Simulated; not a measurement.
# Electron bands of WSi₂As₄ bilayer

WSi₂As₄ bilayer, with a = 3.563 Å in the plane. The plot shows bands calculated with the PBE functional (a plane-wave cutoff of 420 eV and 18 × 18 × 1 k-points). Zero is the top of the valence band.

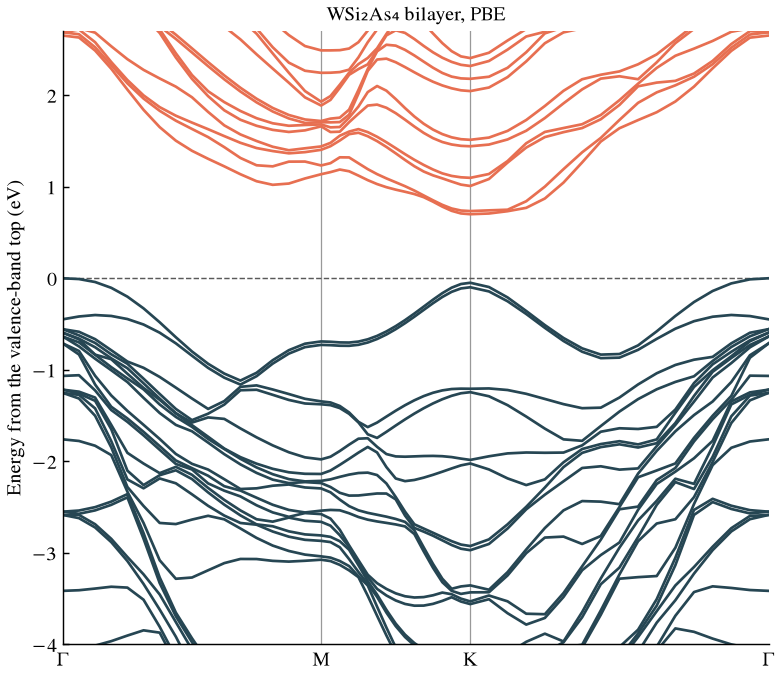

## Exercises

1. Where on the path is the highest filled state?
2. Where is the bottom of the conduction band?
3. Is the gap on this path direct, and how large is it?

## Answers

1. At Γ.
2. At K.
3. Indirect, 0.70 eV; the smallest vertical gap is 0.75 eV.

Spin–orbit coupling is left out.

Run time: 2.9 min on 4 threads of Arm Neoverse V1, shared host (SCF, bands and DOS, PBE-D3(BJ), Si2As4W, 14 atoms, k-mesh 18×18×1, cutoff 420 eV).
